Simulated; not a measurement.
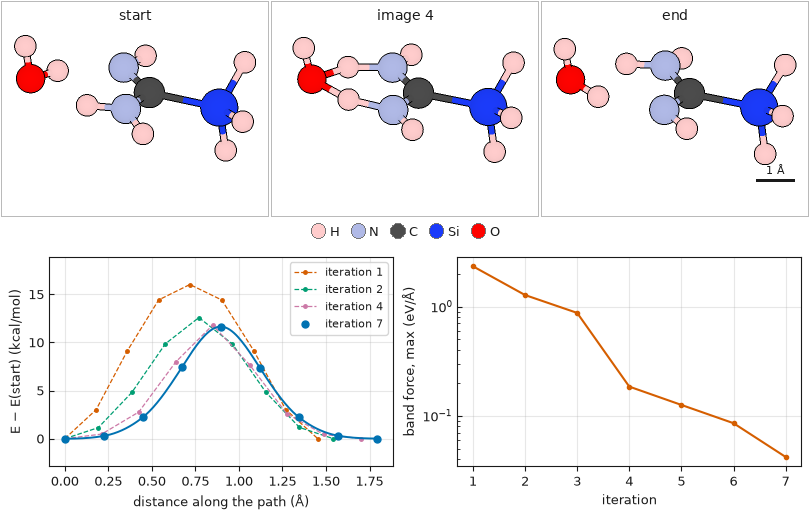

A nudged-elastic-band calculation for CH₈N₂OSi. Images are numbered from 0 (start) to 8 (end). The plot follows the band through its iterations. A ball-and-stick model, seen from a free direction.

These are results of UKS PBE-D4/6-31G*, not measurements. Run with 7 movable images; climbing image; force threshold 0.05 eV/Å; iteration limit 60; starting path through a guess of the saddle point.

> Judge this run.

The result is final at these settings. The band converged in 7 iterations. The largest component of the band force went from 2.3 to 0.042 eV/Å. The climbing image converged on the top of the path. Its vibrational analysis gives one imaginary mode (1379i cm⁻¹), as a transition state must have. The first iteration put the highest image at 16.0 kcal/mol. The barrier is about 11.7 kcal/mol in both directions, with image 4 at the top; the ends have nearly the same energy.

Cost: 2.6 min on 4 threads of Arm Neoverse N1, with other jobs on the host, peak memory 0.18 GiB.
